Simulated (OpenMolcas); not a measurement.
# A workflow on C4H10S (SMILES CCCSC)

Aim: a single-point energy (HF/ANO-RCC-VDZ), then the energy (CASSCF(2,2)/ANO-RCC-VDZ), then the energy (CASPT2(2,2)/ANO-RCC-VDZ) of C4H10S. 

The results are computed with OpenMolcas 26.06.

**1. Starting point**

C4H10S has 15 atoms, charge 0, and is taken as a singlet. SMILES: `CCCSC`. The shape is that of a GFN2-xTB optimisation.

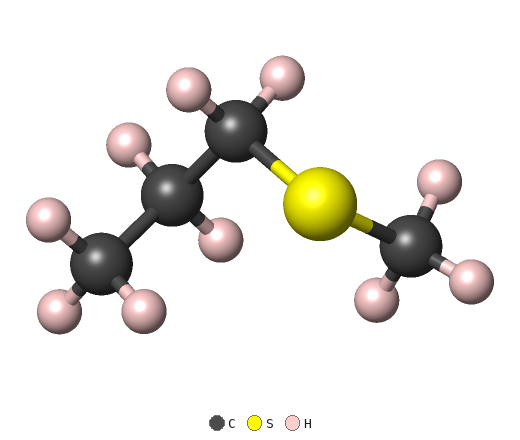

The structure, seen from a chosen angle (carbon dark grey, sulfur yellow, hydrogen pink).

**2. The energy at HF/ANO-RCC-VDZ (DKH2, RICD fitting, scramble 0.25) (run 1)**

step1.input

```
&GATEWAY
  Coord
  15
  angstrom
  C       -0.733620      -0.134390       1.822410
  C        0.507320       0.185700       1.000120
  C        0.746080      -0.845990      -0.092750
  S       -0.586400      -0.917460      -1.336550
  C       -0.298500       0.648790      -2.208340
  H       -0.612350      -1.084310       2.338410
  H       -0.913210       0.642170       2.561840
  H       -1.603970      -0.206750       1.173960
  H        1.387760       0.204510       1.648530
  H        0.408240       1.177530       0.553400
  H        1.677390      -0.652720      -0.627090
  H        0.780700      -1.849870       0.329730
  H        0.739210       0.699090      -2.526340
  H       -0.953250       0.645840      -3.073130
  H       -0.545390       1.487880      -1.564190
  Basis=ANO-RCC-VDZ
  Group=NoSym
  RICD

&SEWARD

&SCF
  PrOrbitals=1 1
```

Launch:

```console
$ export MOLCAS_MEM=1860
$ pymolcas step1.input > step1.log
```

The program printed, shortened:

```text
--- Start Module: gateway ---
[...]
--- Stop Module: gateway /rc=_RC_ALL_IS_WELL_ ---
--- Start Module: seward ---
[...]
      Basis functions           69
--- Stop Module: seward /rc=_RC_ALL_IS_WELL_ ---
[...]
--- Start Module: scf ---
[...]
       Convergence after  10 Iterations
[...]
::    Total SCF energy                               -555.8973721597
[...]
      Total spin, S                                     0.0000000000
[...]
      Total electronic charge=   50.000000
      Total            charge=   -0.000000
[...]
      Dipole Moment (debye):
      Origin of the operator (angstrom)=   -0.1746   -0.3333   -0.3959
                   X=  1.3458E+00               Y=  1.5105E+00               Z=  5.0973E-01           Total=  2.0863E+00
      Quadrupole Moment (debye*angstrom):
[...]
--- Stop Module: scf /rc=_RC_ALL_IS_WELL_ ---
[...]
```

It took 3.3 s on 1 thread of Arm Neoverse V2, shared host; peak memory 0.081 GiB.

**3. The energy at CASSCF(2,2)/ANO-RCC-VDZ (DKH2, RICD fitting) (run 2)**

step2.input

```
* C4H10S CASSCF
>>> EXPORT MOLCAS_PRINT=2

&GATEWAY
  Coord
  15
  angstrom
  C       -0.733620      -0.134390       1.822410
  C        0.507320       0.185700       1.000120
  C        0.746080      -0.845990      -0.092750
  S       -0.586400      -0.917460      -1.336550
  C       -0.298500       0.648790      -2.208340
  H       -0.612350      -1.084310       2.338410
  H       -0.913210       0.642170       2.561840
  H       -1.603970      -0.206750       1.173960
  H        1.387760       0.204510       1.648530
  H        0.408240       1.177530       0.553400
  H        1.677390      -0.652720      -0.627090
  H        0.780700      -1.849870       0.329730
  H        0.739210       0.699090      -2.526340
  H       -0.953250       0.645840      -3.073130
  H       -0.545390       1.487880      -1.564190
  Basis
  ANO-RCC-VDZ
  Group
  NoSym
  RICD

&SEWARD

&RASSCF
  FileOrb
  $CurrDir/step1.ScfOrb
  Spin
  1
  Nactel
  2 0 0
  Inactive
  24
  Ras2
  2
  OrbListing
  Nothing
  OrbAppear
  Compact
```

Launch:

```console
$ export MOLCAS_MEM=1860
$ pymolcas step2.input > step2.log
```

The program printed, shortened:

```text
--- Start Module: gateway ---
[...]
--- Stop Module: gateway /rc=_RC_ALL_IS_WELL_ ---
--- Start Module: seward ---
[...]
      Basis functions           69
--- Stop Module: seward /rc=_RC_ALL_IS_WELL_ ---
[...]
--- Start Module: rasscf ---
[...]
      Number of active orbitals                  2
[...]
      Spin quantum number                      0.0
[...]
      Active orbitals                            2
[...]
      Number of CSFs                             3
[...]
      Number of root(s) required                 1
[...]
      Convergence after 47 iterations
[...]
      printout of CI-coefficients larger than  0.05 for root  1
      energy=    -555.913811
      conf/sym  11     Coeff  Weight
             1  20   0.99291 0.98587
             3  02  -0.11888 0.01413
      Natural orbitals and occupation numbers for root  1
      sym 1:   1.971736   0.028264
      ************************************************************************************************************************
      *                                                    Final results                                                     *
[...]
::    RASSCF root number  1 Total energy:   -555.91381125
[...]
      Total electronic charge=   50.000000
      Total            charge=   -0.000000
[...]
      Dipole Moment (debye):
      Origin of the operator (angstrom)=   -0.1746   -0.3333   -0.3959
                   X=  1.2743E+00               Y=  1.5028E+00               Z=  4.1705E-01           Total=  2.0140E+00
      Quadrupole Moment (debye*angstrom):
[...]
--- Stop Module: rasscf /rc=_RC_ALL_IS_WELL_ ---
[...]
```

Run time: 6 s. Hardware: 1 thread of Arm Neoverse V2, shared host; peak memory 0.083 GiB.

**4. The energy at CASPT2(2,2)/ANO-RCC-VDZ (DKH2, RICD fitting, ipea shift 0.25 Eh, pt2 variant SS) (run 3)**

step3.input

```
* C4H10S CASPT2
>>> EXPORT MOLCAS_PRINT=2
&GATEWAY
Coord
15
angstrom
C       -0.733620      -0.134390       1.822410
C        0.507320       0.185700       1.000120
C        0.746080      -0.845990      -0.092750
S       -0.586400      -0.917460      -1.336550
C       -0.298500       0.648790      -2.208340
H       -0.612350      -1.084310       2.338410
H       -0.913210       0.642170       2.561840
H       -1.603970      -0.206750       1.173960
H        1.387760       0.204510       1.648530
H        0.408240       1.177530       0.553400
H        1.677390      -0.652720      -0.627090
H        0.780700      -1.849870       0.329730
H        0.739210       0.699090      -2.526340
H       -0.953250       0.645840      -3.073130
H       -0.545390       1.487880      -1.564190
Basis
ANO-RCC-VDZ
Group
NoSym
RICD
&SEWARD
&RASSCF
FileOrb
$CurrDir/step2.RasOrb
Spin
1
Nactel
2 0 0
Inactive
24
Ras2
2
OrbListing
Nothing
OrbAppear
Compact
&CASPT2
Imaginary
0.2
```

Launch:

```console
$ export MOLCAS_MEM=1860
$ pymolcas step3.input > step3.log
```

The program printed, shortened:

```text
--- Start Module: gateway ---
[...]
--- Stop Module: gateway /rc=_RC_ALL_IS_WELL_ ---
[...]
      Basis functions           69
[...]
--- Start Module: rasscf ---
[...]
      Number of active orbitals                  2
[...]
      Spin quantum number                      0.0
[...]
      Active orbitals                            2
[...]
      Number of CSFs                             3
[...]
      Number of root(s) required                 1
[...]
      Convergence after  4 iterations
[...]
      printout of CI-coefficients larger than  0.05 for root  1
      energy=    -555.913811
      conf/sym  11     Coeff  Weight
             1  20   0.99291 0.98587
             3  02  -0.11888 0.01413
      Natural orbitals and occupation numbers for root  1
      sym 1:   1.971736   0.028264
      ************************************************************************************************************************
      *                                                    Final results                                                     *
[...]
::    RASSCF root number  1 Total energy:   -555.91381125
[...]
      Total electronic charge=   50.000000
      Total            charge=   -0.000000
[...]
      Dipole Moment (debye):
      Origin of the operator (angstrom)=   -0.1746   -0.3333   -0.3959
                   X=  1.2743E+00               Y=  1.5028E+00               Z=  4.1706E-01           Total=  2.0140E+00
      Quadrupole Moment (debye*angstrom):
[...]
--- Stop Module: rasscf /rc=_RC_ALL_IS_WELL_ ---
--- Start Module: caspt2 ---
[...]
      E2 (Variational):          -0.4027260368
      Total energy:            -556.3165372850
[...]
      Reference weight:           0.86441
[...]
::    CASPT2 Root  1     Total energy:   -556.31653729
[...]
--- Stop Module: caspt2 /rc=_RC_ALL_IS_WELL_ ---
[...]
```

Wall time 3.6 s (1 thread of Arm Neoverse V2, shared host); peak memory 0.083 GiB.

**5. Summary of results**

| quantity | value |
| --- | --- |
| run 1, HF/ANO-RCC-VDZ: total energy | -555.89737 Eh |
| run 1, HF/ANO-RCC-VDZ: dipole moment | 2.09 D |
| run 1, HF/ANO-RCC-VDZ: HOMO energy | -9.20 eV |
| run 1, HF/ANO-RCC-VDZ: LUMO energy | 2.40 eV |
| run 1, HF/ANO-RCC-VDZ: HOMO–LUMO gap | 11.59 eV |
| run 2, CASSCF(2,2)/ANO-RCC-VDZ: total energy | -555.91381 Eh |
| run 2, CASSCF(2,2)/ANO-RCC-VDZ: dipole moment (CASSCF density) | 2.01 D |
| run 3, CASPT2(2,2)/ANO-RCC-VDZ: total energy | -556.31654 Eh |
| run 3, CASPT2(2,2)/ANO-RCC-VDZ: dipole moment (CASSCF density) | 2.01 D |

**Reading.** Mulliken charges (run 1, HF/ANO-RCC-VDZ) run from -0.44 on C5 to +0.15 on S4; they depend strongly on the basis. Mulliken charges (run 2, CASSCF(2,2)/ANO-RCC-VDZ) run from -0.44 on C5 to +0.15 on S4.
